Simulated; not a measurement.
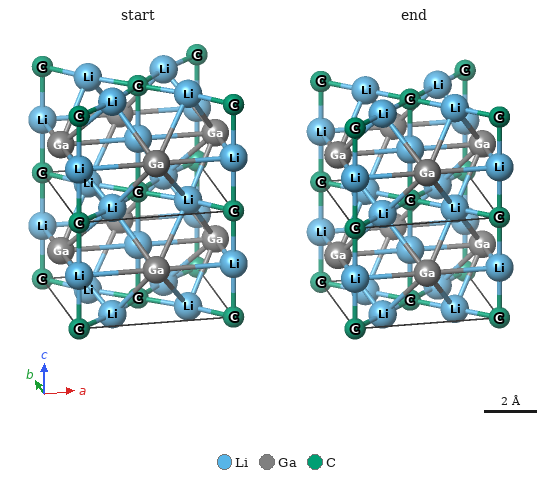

The structure of solid Li3GaC (a generated structure, set up in P4/mbm) (coarse preliminary run) before (left) and after (right) a relaxation, at one scale.

A ball-and-stick model of the cell of the calculation, repeated 1 × 1 × 2 with one cell outlined, seen slightly off an axis.

Level of theory: DFT PBE, scalar-relativistic, plane waves, PAW. Settings: plane-wave cutoff 420 eV; k-point mesh 4 × 4 × 4; occupations gaussian; smearing width 0.1 eV; no spin polarisation; cell and atoms relaxed; force threshold 0.04 eV/Å; at most 70 steps.

> Describe what moved and what it gained.

The largest moves relative to the cell, 0.16 Å, are those of Li atoms. Ga and C stay in place. Cell: a = b 6.178 → 5.773 Å (−6.6 %), c 4.369 → 4.129 Å (−5.5 %). Volume −17.5 %. Some distances before and after: Ga–Li 3.213 → 2.904 Å, Ga–Li 3.089 → 2.887 Å, C–Li 2.191 → 2.041 Å, C–Li 2.184 → 2.064 Å. Bond angles that change, for instance: C–Li–C 171.0° → 180.0°, Ga–Li–Ga 94.7° → 90.7°, Ga–Li–C 93.1° → 90.0°. Within 0.06 Å the space group is P4/mbm at the start and Pm-3m at the end; at a tighter tolerance it can be lower. Over 3 accepted moves (4 points after the start) the energy falls by 62.9 meV per atom. The largest force component goes from 0.14 to 0.00069 eV/Å. Pressure: −5.28 GPa at the start and −0.08 GPa at the end. At 1 point the geometry stayed and the basis and grid were re-selected for the new cell (energy shift of 0.7 meV per atom at most each time).

The PBE cell relaxation behind this (10 atoms in its input) needed 86 s of wall time on one thread of Intel Xeon at 2.5 GHz (Skylake/Cascade Lake), with a peak memory of 0.47 GiB. Launch command: `dft run input.yaml --threads 1 --pin off --max-ram 2560MiB --backend cpu --events-out ev --progress --plain --runs-dir out`. The host was shared, and the program was a development build.
